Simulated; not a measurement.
# Mg2SiN: geometry relaxation (part 1 of 2)

Mg2SiN (P1, 8 atoms in the cell), computed with DFT PBE, scalar-relativistic, plane waves, PAW, no spin polarisation.

The structure was made by a generator, so it may or may not be a known phase. Figures and captions count atoms from 1; the log counts them from 0 in places.

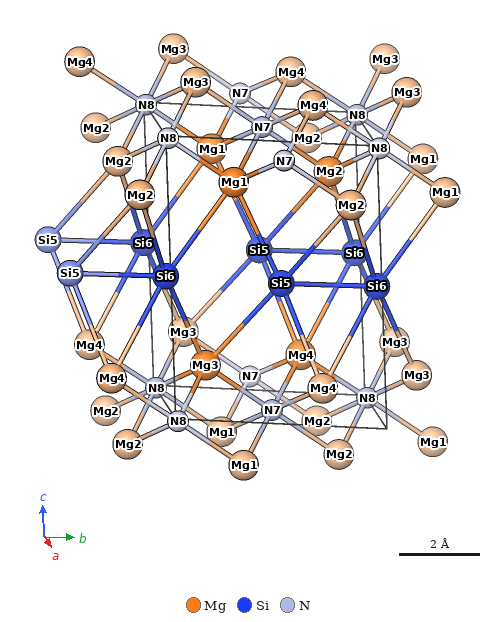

*The structure as given in the input (ball-and-stick view of the cell of the calculation, seen slightly off an axis; neighbours outside the cell are drawn fainter; atoms are numbered from 1 in the order of the input).*

**Input file**
```yaml
crystal:
  lattice:
    - [3.1276303145, 0.0, 0.0]
    - [-0.007097549, 5.4165167162, 0.0]
    - [-1.4001770167, -0.6969554602, 6.9614386415]
  atoms:
    - { symbol: Mg, position: [0.0092696763, 0.3136085514, 0.8481223372] }
    - { symbol: Mg, position: [0.5169778471, 0.8155659533, 0.8459247393] }
    - { symbol: Mg, position: [0.6496625051, 0.1845338278, 0.154436792] }
    - { symbol: Mg, position: [0.1533621985, 0.6869284999, 0.1502886953] }
    - { symbol: Si, position: [0.0073739158, 0.5225635058, 0.4978725857] }
    - { symbol: Si, position: [0.0020554478, 0.9753976649, 0.5031896849] }
    - { symbol: "N", position: [0.5776084154, 0.499660976, 0.9987488956] }
    - { symbol: "N", position: [0.0836899938, 0.001741021, 0.0014162701] }
basis:
  ecutwfc: 420
kpoints:
  mp_grid: { grid: [6, 4, 4] }
hamiltonian:
  xc: pbe
scf:
  occupations: { method: gaussian, width: 0.1 }
  lower_state_search: "off"
output:
  forces: true
  stress: true
  eigenvalues: true
relax:
  adjacent_minimum: "off"
  f_tol: 0.04
  max_steps: 70
  cell: { stress_tol: 0.4 }
```

Machine: 1 thread of Arm Neoverse V1, 24 GiB of memory available, shared host.

Launch command:
```bash
dft run input.yaml --threads 1 --pin off --max-ram 2560MiB --backend cpu --events-out ev --progress --plain --runs-dir out
```

**Log**
```
Engine: dft, aarch64-unknown-linux-gnu
Pseudopotentials: kind: paw
Pseudopotential: Mg, paw, valence charge 10, recommended cutoff 420 eV (normal), Mg.paw
Pseudopotential: Si, paw, valence charge 4, recommended cutoff 420 eV (normal), Si.paw
Pseudopotential: N, paw, valence charge 5, recommended cutoff 420 eV (normal), N.paw
Functional definition: PBE
  parameter kappa = 0.804
  parameter beta = 0.06672455060314922
  exchange = pbe_x(kappa = kappa, mu = beta*pi^2/3)
  correlation = pbe_c(beta = beta)
Crystal: 8 atoms, lattice volume = 117.933 Å³
Basis set: ecut = 420 eV, 2309 PW (Γ), exchange–correlation on 48×80×96 points (8 copies of the dense FFT grid, shifted against one another)
Bands: 37, of which v1, the nominal top of the filled ones, is band 29 counted from 1 (28 counted from 0)
Symmetry: 1 space group operations
Space group: P1 (ITA 1), of the structure as read, at distance tolerance 4.9e-5 Å
k-points: 52 of 96 (time reversal used)
Non-local potential: Mg, projectors of the file, l = 0: 3, l = 1: 2, l = 2: 1
Non-local potential: Si, projectors of the file, l = 0: 2, l = 1: 2, l = 2: 2
Non-local potential: N, projectors of the file, l = 0: 2, l = 1: 2, l = 2: 1
PAW form: soft (Blöchl's): semilocal exchange-correlation on the pseudo side does not see the compensation charge
PAW one-centre angular grid: Mg, 110 points (default); XC on 64 Gauss nodes
PAW one-centre angular grid: Si, 110 points (default); XC on 64 Gauss nodes
PAW one-centre angular grid: N, 110 points (default); XC on 64 Gauss nodes
Initial density: superposition of atomic densities (neutral atoms: chi_scale 0, normalization atom), corrected by the library's trained network
Initial wavefunctions: pseudopotential atomic-orbital guess
Functional: x = pbe(κ = 0.804, μ = 0.2195149727645171), c = pbe(β = 0.06672455060314922)
SCF iter   1: F=—  HF=-9737.156574 eV  |F-HF|=—  |Δ(HF+E_count)|=         —  Δρ=7.72e-3  dr2=3.25e-1  ethr=1.77e-3  ⟨swp⟩=6.6  Hψ=8454  notcnv=0  defer=12
preconditioner: auto → Kerker (q_TF=auto, 2.424 Å⁻¹)  [metal: Δε(μ)=0.044 eV  Ē_g=8.816 eV  σ=0.100 eV  W_gap=0.24  n_scr=32 (ndim 8)  ℏωp=17.4 eV  f_vac=0.000  D(μ)=2.00/eV (n_scr^D=8)]
SCF iter   2: F=—  HF=-9737.116286 eV  |F-HF|=—  |Δ(HF+E_count)|=   4.03e-2  Δρ=3.80e-3  dr2=1.34e-1  ethr=5.61e-4  ⟨swp⟩=1.6  Hψ=2380  notcnv=0  defer=39
SCF iter   3: F=—  HF=-9737.092971 eV  |F-HF|=—  |Δ(HF+E_count)|=   2.33e-2  Δρ=2.31e-3  dr2=6.21e-2  ethr=2.31e-4  ⟨swp⟩=1.0  Hψ=1802  notcnv=0  defer=39
SCF iter   4: F=—  HF=-9737.076440 eV  |F-HF|=—  |Δ(HF+E_count)|=   1.65e-2  Δρ=1.25e-3  dr2=2.39e-3  ethr=1.07e-4  ⟨swp⟩=2.0  Hψ=2544  notcnv=0  defer=39
SCF iter   5: F=—  HF=-9737.076292 eV  |F-HF|=—  |Δ(HF+E_count)|=   1.48e-4  Δρ=4.93e-4  dr2=1.54e-3  ethr=4.13e-6  ⟨swp⟩=2.1  Hψ=2892  notcnv=0  defer=117
SCF iter   6: F=—  HF=-9737.075969 eV  |F-HF|=—  |Δ(HF+E_count)|=   3.23e-4  Δρ=1.25e-4  dr2=4.26e-5  ethr=2.65e-6  ⟨swp⟩=2.0  Hψ=2044  notcnv=0  defer=117
SCF iter   7: F=—  HF=-9737.076003 eV  |F-HF|=—  |Δ(HF+E_count)|=   3.33e-5  Δρ=9.27e-5  dr2=1.31e-5  ethr=7.34e-8  ⟨swp⟩=2.0  Hψ=2471  notcnv=0  defer=117
SCF iter   8: F=—  HF=-9737.076001 eV  |F-HF|=—  |Δ(HF+E_count)|=   1.63e-6  Δρ=2.27e-5  dr2=9.70e-7  ethr=2.25e-8  ⟨swp⟩=2.0  Hψ=2472  notcnv=0  defer=117
SCF iter   9: F=—  HF=-9737.076001 eV  |F-HF|=—  |Δ(HF+E_count)|=  5.88e-10  Δρ=8.08e-6  dr2=1.93e-7  ethr=1.67e-9  ⟨swp⟩=2.1  Hψ=2459  notcnv=0  defer=117
SCF iter  10: F=-9737.076001 eV  HF=-9737.076001 eV  |F-HF|=2.57e-9  |Δ(HF+E_count)|=   1.67e-8  Δρ=2.04e-6  dr2=8.90e-9  ethr=1.72e-10  ⟨swp⟩=9.9  Hψ=7798  notcnv=0
SCF 1 converged in 10 iterations: F = -9737.076001 eV  dr2 = 8.90e-9
  greatest PAW one-centre occupation: 1.000 electrons in one spin orbital (limit 2), on the Mg atom at site 0 (counted from 0), in its partial waves of l = 0
relax step   1: F+E_penalty+E_count = -9737.07600092 eV  Δ(F+E_penalty+E_count) = +0.000e0 eV  max|allowed force component| = 5.553e-1 eV/Å  Δτ_max = 0.0000 Å  P = +2.473 GPa  Ω = 117.933 Å³  (10 SCF iters, dr2 threshold 1.00e-7 eV, accepted)
Crystal: 8 atoms, lattice volume = 123.375 Å³
Basis set: ecut = 420 eV, 2407 PW (Γ), exchange–correlation on 48×80×96 points (8 copies of the dense FFT grid, shifted against one another)
Initial density: handed on by an earlier stage of this run
Initial wavefunctions: those handed on with the density
iter 1 solved again at ethr=4.16e-5 eV; its pass at ethr=3.10e-3 eV (dr2=2.41e-2 eV) is discarded
SCF iter   1: F=—  HF=-9737.140911 eV  |F-HF|=—  |Δ(HF+E_count)|=         —  Δρ=4.72e-3  dr2=2.41e-2  ethr=4.16e-5  ⟨swp⟩=1.3  Hψ=9311  notcnv=0
preconditioner: auto → Kerker (q_TF=auto, 2.406 Å⁻¹)  [metal: Δε(μ)=0.012 eV  Ē_g=8.491 eV  σ=0.100 eV  W_gap=0.06  n_scr=32 (ndim 8)  ℏωp=17.0 eV  f_vac=0.000  D(μ)=2.54/eV (n_scr^D=10)]
SCF iter   2: F=—  HF=-9737.139599 eV  |F-HF|=—  |Δ(HF+E_count)|=   1.31e-3  Δρ=2.78e-3  dr2=1.10e-2  ethr=4.16e-5  ⟨swp⟩=1.0  Hψ=1924  notcnv=0
SCF iter   3: F=—  HF=-9737.138701 eV  |F-HF|=—  |Δ(HF+E_count)|=   8.99e-4  Δρ=7.21e-4  dr2=2.22e-3  ethr=1.90e-5  ⟨swp⟩=2.0  Hψ=2343  notcnv=0
SCF iter   4: F=—  HF=-9737.138425 eV  |F-HF|=—  |Δ(HF+E_count)|=   2.76e-4  Δρ=3.84e-4  dr2=7.31e-4  ethr=3.83e-6  ⟨swp⟩=1.9  Hψ=2061  notcnv=0
SCF iter   5: F=—  HF=-9737.138410 eV  |F-HF|=—  |Δ(HF+E_count)|=   1.46e-5  Δρ=1.71e-4  dr2=6.92e-5  ethr=1.26e-6  ⟨swp⟩=2.1  Hψ=2214  notcnv=0
SCF iter   6: F=—  HF=-9737.138399 eV  |F-HF|=—  |Δ(HF+E_count)|=   1.10e-5  Δρ=1.29e-4  dr2=3.54e-5  ethr=1.19e-7  ⟨swp⟩=2.0  Hψ=2574  notcnv=0
SCF iter   7: F=—  HF=-9737.138393 eV  |F-HF|=—  |Δ(HF+E_count)|=   6.43e-6  Δρ=2.92e-5  dr2=2.10e-6  ethr=6.10e-8  ⟨swp⟩=2.0  Hψ=2481  notcnv=0
SCF iter   8: F=-9737.138392 eV  HF=-9737.138392 eV  |F-HF|=6.08e-8  |Δ(HF+E_count)|=   1.43e-7  Δρ=8.71e-6  dr2=1.74e-7  ethr=1.38e-9  ⟨swp⟩=6.2  Hψ=7777  notcnv=0
SCF 2 converged in 8 iterations: F = -9737.138392 eV  dr2 = 1.74e-7
relax step   2: F+E_penalty+E_count = -9737.13839240 eV  Δ(F+E_penalty+E_count) = -6.239e-2 eV  max|allowed force component| = 3.072e-1 eV/Å  Δτ_max = 0.0557 Å  P = -0.318 GPa  Ω = 123.375 Å³  energy of the carried Pulay correction = -5.104e-3 eV  (8 SCF iters, dr2 threshold 8.00e-7 eV, accepted)
Crystal: 8 atoms, lattice volume = 122.093 Å³
Basis set: ecut = 420 eV, 2383 PW (Γ), exchange–correlation on 48×80×96 points (8 copies of the dense FFT grid, shifted against one another)
iter 1 solved again at ethr=1.01e-5 eV; its pass at ethr=3.10e-3 eV (dr2=5.88e-3 eV) is discarded
SCF iter   1: F=—  HF=-9737.169053 eV  |F-HF|=—  |Δ(HF+E_count)|=         —  Δρ=1.73e-3  dr2=5.84e-3  ethr=1.01e-5  ⟨swp⟩=1.5  Hψ=9262  notcnv=0
preconditioner: auto → Kerker (q_TF=auto, 2.410 Å⁻¹)  [metal: Δε(μ)=0.029 eV  Ē_g=8.521 eV  σ=0.100 eV  W_gap=0.16  n_scr=32 (ndim 8)  ℏωp=17.1 eV  f_vac=0.000  D(μ)=1.82/eV (n_scr^D=8)]
SCF iter   2: F=—  HF=-9737.168459 eV  |F-HF|=—  |Δ(HF+E_count)|=   5.94e-4  Δρ=1.06e-3  dr2=2.73e-3  ethr=1.01e-5  ⟨swp⟩=1.0  Hψ=1924  notcnv=0
SCF iter   3: F=—  HF=-9737.167980 eV  |F-HF|=—  |Δ(HF+E_count)|=   4.79e-4  Δρ=2.97e-4  dr2=3.76e-4  ethr=4.70e-6  ⟨swp⟩=2.0  Hψ=2338  notcnv=0
SCF iter   4: F=—  HF=-9737.168062 eV  |F-HF|=—  |Δ(HF+E_count)|=   8.11e-5  Δρ=1.53e-4  dr2=1.19e-4  ethr=6.48e-7  ⟨swp⟩=2.0  Hψ=2100  notcnv=0
SCF iter   5: F=—  HF=-9737.168029 eV  |F-HF|=—  |Δ(HF+E_count)|=   3.29e-5  Δρ=7.63e-5  dr2=1.53e-5  ethr=2.05e-7  ⟨swp⟩=2.0  Hψ=2357  notcnv=0
SCF iter   6: F=—  HF=-9737.168026 eV  |F-HF|=—  |Δ(HF+E_count)|=   2.90e-6  Δρ=5.28e-5  dr2=5.90e-6  ethr=2.64e-8  ⟨swp⟩=2.0  Hψ=2596  notcnv=0
SCF iter   7: F=-9737.168025 eV  HF=-9737.168025 eV  |F-HF|=1.98e-7  |Δ(HF+E_count)|=   1.03e-6  Δρ=1.40e-5  dr2=4.24e-7  ethr=1.38e-9  ⟨swp⟩=4.2  Hψ=7862  notcnv=0
SCF 3 converged in 7 iterations: F = -9737.168025 eV  dr2 = 4.24e-7
relax step   3: F+E_penalty+E_count = -9737.16802456 eV  Δ(F+E_penalty+E_count) = -2.963e-2 eV  max|allowed force component| = 1.912e-1 eV/Å  Δτ_max = 0.0340 Å  P = -0.029 GPa  Ω = 122.093 Å³  energy of the carried Pulay correction = -3.923e-3 eV  (7 SCF iters, dr2 threshold 8.00e-7 eV, accepted)
Crystal: 8 atoms, lattice volume = 122.022 Å³
Basis set: ecut = 420 eV, 2391 PW (Γ), exchange–correlation on 48×80×96 points (8 copies of the dense FFT grid, shifted against one another)
iter 1 solved again at ethr=3.54e-5 eV; its pass at ethr=3.10e-3 eV (dr2=2.05e-2 eV) is discarded
SCF iter   1: F=—  HF=-9737.189495 eV  |F-HF|=—  |Δ(HF+E_count)|=         —  Δρ=4.31e-3  dr2=2.01e-2  ethr=3.54e-5  ⟨swp⟩=1.3  Hψ=9534  notcnv=0
preconditioner: auto → Kerker (q_TF=auto, 2.410 Å⁻¹)  [metal: Δε(μ)=0.073 eV  Ē_g=8.510 eV  σ=0.100 eV  W_gap=0.38  n_scr=32 (ndim 8)  ℏωp=17.1 eV  f_vac=0.000  D(μ)=1.59/eV (n_scr^D=6)]
SCF iter   2: F=—  HF=-9737.188254 eV  |F-HF|=—  |Δ(HF+E_count)|=   1.24e-3  Δρ=2.59e-3  dr2=8.16e-3  ethr=3.46e-5  ⟨swp⟩=1.0  Hψ=1924  notcnv=0
SCF iter   3: F=—  HF=-9737.187619 eV  |F-HF|=—  |Δ(HF+E_count)|=   6.35e-4  Δρ=7.02e-4  dr2=7.42e-4  ethr=1.41e-5  ⟨swp⟩=2.0  Hψ=2345  notcnv=0
SCF iter   4: F=—  HF=-9737.187631 eV  |F-HF|=—  |Δ(HF+E_count)|=   1.13e-5  Δρ=2.58e-4  dr2=8.68e-5  ethr=1.28e-6  ⟨swp⟩=2.0  Hψ=2588  notcnv=0
SCF iter   5: F=—  HF=-9737.187631 eV  |F-HF|=—  |Δ(HF+E_count)|=   3.18e-7  Δρ=5.36e-5  dr2=9.24e-6  ethr=1.50e-7  ⟨swp⟩=2.4  Hψ=2349  notcnv=0
SCF iter   6: F=—  HF=-9737.187630 eV  |F-HF|=—  |Δ(HF+E_count)|=   9.35e-7  Δρ=2.76e-5  dr2=3.16e-6  ethr=1.59e-8  ⟨swp⟩=2.0  Hψ=2506  notcnv=0
SCF iter   7: F=-9737.187629 eV  HF=-9737.187629 eV  |F-HF|=5.15e-7  |Δ(HF+E_count)|=   4.56e-7  Δρ=1.77e-5  dr2=7.04e-7  ethr=1.38e-9  ⟨swp⟩=3.8  Hψ=7521  notcnv=0
SCF 4 converged in 7 iterations: F = -9737.187629 eV  dr2 = 7.04e-7
relax step   4: F+E_penalty+E_count = -9737.18762897 eV  Δ(F+E_penalty+E_count) = -1.960e-2 eV  max|allowed force component| = 7.820e-2 eV/Å  Δτ_max = 0.1063 Å  P = -0.126 GPa  Ω = 122.022 Å³  energy of the carried Pulay correction = -3.856e-3 eV  (7 SCF iters, dr2 threshold 8.00e-7 eV, accepted)
Crystal: 8 atoms, lattice volume = 121.767 Å³
Basis set: ecut = 420 eV, 2377 PW (Γ), exchange–correlation on 48×80×96 points (8 copies of the dense FFT grid, shifted against one another)
iter 1 solved again at ethr=4.74e-6 eV; its pass at ethr=3.10e-3 eV (dr2=2.75e-3 eV) is discarded
SCF iter   1: F=—  HF=-9737.191236 eV  |F-HF|=—  |Δ(HF+E_count)|=         —  Δρ=1.81e-3  dr2=2.74e-3  ethr=4.74e-6  ⟨swp⟩=1.6  Hψ=9253  notcnv=0
preconditioner: auto → Kerker (q_TF=auto, 2.411 Å⁻¹)  [metal: Δε(μ)=0.082 eV  Ē_g=8.518 eV  σ=0.100 eV  W_gap=0.41  n_scr=32 (ndim 8)  ℏωp=17.2 eV  f_vac=0.000  D(μ)=1.60/eV (n_scr^D=6)]
SCF iter   2: F=—  HF=-9737.191150 eV  |F-HF|=—  |Δ(HF+E_count)|=   8.62e-5  Δρ=1.04e-3  dr2=9.57e-4  ethr=4.73e-6  ⟨swp⟩=1.0  Hψ=1926  notcnv=0
SCF iter   3: F=—  HF=-9737.191168 eV  |F-HF|=—  |Δ(HF+E_count)|=   1.83e-5  Δρ=3.71e-4  dr2=2.30e-4  ethr=1.65e-6  ⟨swp⟩=2.1  Hψ=2416  notcnv=0
SCF iter   4: F=—  HF=-9737.191228 eV  |F-HF|=—  |Δ(HF+E_count)|=   5.97e-5  Δρ=1.01e-4  dr2=2.20e-5  ethr=3.96e-7  ⟨swp⟩=2.0  Hψ=2543  notcnv=0
SCF iter   5: F=—  HF=-9737.191226 eV  |F-HF|=—  |Δ(HF+E_count)|=   1.97e-6  Δρ=3.72e-5  dr2=3.81e-6  ethr=3.80e-8  ⟨swp⟩=2.1  Hψ=2159  notcnv=0
SCF iter   6: F=—  HF=-9737.191226 eV  |F-HF|=—  |Δ(HF+E_count)|=   6.48e-7  Δρ=2.37e-5  dr2=2.13e-6  ethr=6.57e-9  ⟨swp⟩=2.0  Hψ=2586  notcnv=0
SCF iter   7: F=-9737.191225 eV  HF=-9737.191225 eV  |F-HF|=1.47e-7  |Δ(HF+E_count)|=   4.04e-7  Δρ=7.69e-6  dr2=2.22e-7  ethr=6.59e-10  ⟨swp⟩=3.4  Hψ=6593  notcnv=0
SCF 5 converged in 7 iterations: F = -9737.191225 eV  dr2 = 2.22e-7
relax step   5: F+E_penalty+E_count = -9737.19122504 eV  Δ(F+E_penalty+E_count) = -3.596e-3 eV  max|allowed force component| = 6.525e-3 eV/Å  Δτ_max = 0.0334 Å  P = -0.023 GPa  Ω = 121.767 Å³  energy of the carried Pulay correction = -3.620e-3 eV  (7 SCF iters, dr2 threshold 3.82e-7 eV, accepted)
Basis set: ecut = 420 eV, 2377 PW (Γ), exchange–correlation on 48×80×100 points (8 copies of the dense FFT grid, shifted against one another)
Initial wavefunctions: pseudopotential atomic-orbital guess (no wavefunctions were taken with the density)
iter 1 solved again at ethr=4.14e-8 eV; its pass at ethr=3.10e-3 eV (dr2=2.40e-5 eV) is discarded
SCF iter   1: F=—  HF=-9737.196693 eV  |F-HF|=—  |Δ(HF+E_count)|=         —  Δρ=1.89e-4  dr2=6.14e-6  ethr=4.14e-8  ⟨swp⟩=3.2  Hψ=13491  notcnv=0
preconditioner: auto → Kerker (q_TF=auto, 2.411 Å⁻¹)  [metal: Δε(μ)=0.084 eV  Ē_g=8.514 eV  σ=0.100 eV  W_gap=0.42  n_scr=32 (ndim 8)  ℏωp=17.2 eV  f_vac=0.000  D(μ)=1.63/eV (n_scr^D=6)]
SCF iter   2: F=—  HF=-9737.196788 eV  |F-HF|=—  |Δ(HF+E_count)|=   9.47e-5  Δρ=9.70e-5  dr2=1.34e-6  ethr=1.06e-8  ⟨swp⟩=2.0  Hψ=2593  notcnv=0
SCF iter   3: F=—  HF=-9737.196798 eV  |F-HF|=—  |Δ(HF+E_count)|=   1.04e-5  Δρ=2.61e-5  dr2=2.21e-7  ethr=2.32e-9  ⟨swp⟩=2.0  Hψ=2594  notcnv=0
SCF iter   4: F=—  HF=-9737.196799 eV  |F-HF|=—  |Δ(HF+E_count)|=   8.75e-7  Δρ=2.69e-6  dr2=5.79e-8  ethr=3.81e-10  ⟨swp⟩=2.0  Hψ=2594  notcnv=0
SCF iter   5: F=-9737.196799 eV  HF=-9737.196799 eV  |F-HF|=1.22e-9  |Δ(HF+E_count)|=   1.28e-8  Δρ=1.24e-6  dr2=3.28e-9  ethr=8.83e-12  ⟨swp⟩=3.8  Hψ=7472  notcnv=0
SCF 6 converged in 5 iterations: F = -9737.196799 eV  dr2 = 3.28e-9
relax step   6: F+E_penalty+E_count = -9737.19679911 eV  Δ(F+E_penalty+E_count) = -5.574e-3 eV  max|allowed force component| = 6.514e-3 eV/Å  Δτ_max = 0.0000 Å  P = +0.045 GPa  Ω = 121.767 Å³  stress off target by 1.75e-1 GPa  SCF on the basis re-selected at this cell (its energy is not comparable with the rows above)  (5 SCF iters)
```

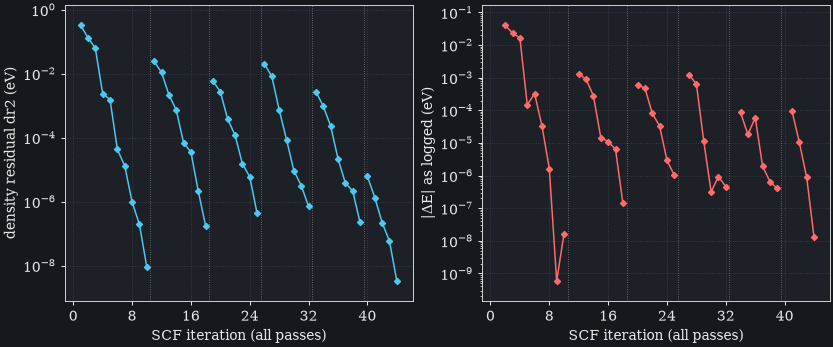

*Convergence of the self-consistent field: density residual dr2 and size of the energy change against the SCF iteration. The dotted lines part the SCF passes of the relaxation: geometry steps, rejected trials and re-solves on a re-selected basis.*

The 6 passes take 5 to 10 iterations each, 44 in all.

Run time: the PBE cell relaxation behind this (8 atoms in its input) took 2.3 min on one thread of Arm Neoverse V1. The machine was shared with other jobs. The program was a development build.
